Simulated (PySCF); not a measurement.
# Run report: C5H5NO, excited-state calculation

The run: excited-state calculation of C5H5NO. Method and program: TDDFT PBE0/def2-SVPD, vertical, gas phase, core orbitals frozen in the response (PySCF 2.14.0).

Some settings of this run were made unusual or wrong on purpose. The geometry comes from this level: GFN2-xTB.

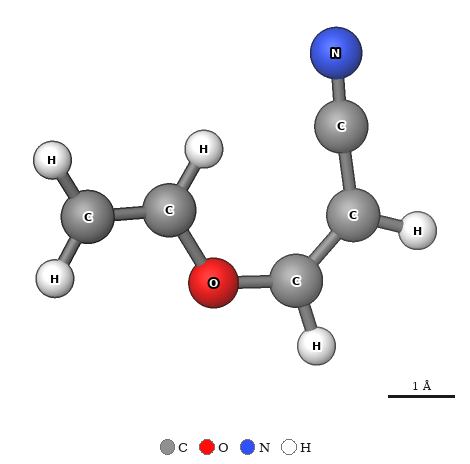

*The structure as given in the input (ball-and-stick view, seen at a tilt).*

Bond lengths as drawn: C–C 1.32 to 1.40 Å, C–H 1.07 to 1.08 Å, C–N 1.15 Å and C–O 1.33 to 1.37 Å.

**Outcome**

```tsv
quantity	value
outcome	converged
total energy	−322.786435 hartree
HOMO	−7.19 eV
LUMO	−1.49 eV
dipole moment	3.47 D
mean polarisability	72.61 a.u.
lowest excitation	5.12 eV
hardware	1 CPU thread, shared host
wall time	11 s
peak memory	0.67 GiB
```

**What went wrong**

Some settings of this run were drawn to be unusual or wrong; see grid = 0. It converged; results that depend on the unusual settings are not reference values.

**The input**
```
{"job": {"kind": "uv", "xc": "PBE0", "basis": "def2-SVPD", "nstates": 6, "ntriplets": 0, "tda": false, "grid": 0, "scf": {"max_cycle": 56}}, "charge": 0, "multiplicity": 1}
C      2.401450    -0.118166     0.220299
C      1.083293    -0.026906     0.156900
O      0.407403    -0.586686    -0.892476
C     -0.918761    -0.520506    -1.018596
C     -1.868540     0.048471    -0.256611
C     -1.717962     0.762421     0.940120
N     -1.668977     1.357128     1.922930
H      2.964102    -0.627390    -0.541590
H      2.939460     0.315981     1.040408
H      0.492335     0.476669     0.907888
H     -1.217430    -1.039763    -1.922204
H     -2.895174    -0.041938    -0.583094
```

The first line tells a small driver script what to run in PySCF; the rest is the geometry in Å.

Run as:
```bash
OMP_NUM_THREADS=1 python <driver script> task.json out
```

**Output**
```
final grid: 10680 points
cycle   1  E = -322.7091562097  dE =  1.112e+00  |g| = 5.740e-01  |ddm| = 6.143e+00
cycle   2  E = -322.5186358456  dE =  1.905e-01  |g| = 1.076e+00  |ddm| = 2.263e+00
cycle   3  E = -322.7781867744  dE = -2.596e-01  |g| = 1.906e-01  |ddm| = 1.586e+00
cycle   4  E = -322.7855467097  dE = -7.360e-03  |g| = 6.427e-02  |ddm| = 2.674e-01
cycle   5  E = -322.7863720728  dE = -8.254e-04  |g| = 1.539e-02  |ddm| = 9.581e-02
cycle   6  E = -322.7864308260  dE = -5.875e-05  |g| = 3.993e-03  |ddm| = 3.146e-02
cycle   7  E = -322.7864338080  dE = -2.982e-06  |g| = 1.851e-03  |ddm| = 8.773e-03
cycle   8  E = -322.7864345797  dE = -7.717e-07  |g| = 3.240e-04  |ddm| = 2.602e-03
cycle   9  E = -322.7864346002  dE = -2.049e-08  |g| = 1.547e-04  |ddm| = 7.090e-04
cycle  10  E = -322.7864346052  dE = -5.004e-09  |g| = 5.332e-05  |ddm| = 2.881e-04
cycle  11  E = -322.7864346058  dE = -6.750e-10  |g| = 2.208e-05  |ddm| = 1.160e-04
converged SCF energy = -322.7864346058

Static polarisability (au): isotropic 72.613, principal 43.484 75.592 98.764

Singlet excitations
state   eV       nm        f      main configurations
  1   5.1189    242.2   0.36145   H->L 0.97
  2   6.0293    205.6   0.00364   H->L+1 0.85
  3   6.3183    196.2   0.04452   H-1->L 0.56, H->L+2 0.39
  4   6.3531    195.2   0.00188   H-2->L 0.92
  5   6.8579    180.8   0.02700   H->L+3 0.89
  6   6.9815    177.6   0.17681   H->L+2 0.50, H-1->L 0.32
```

Hardware used: one thread of AMD EPYC 9R14. The machine was shared with other jobs.
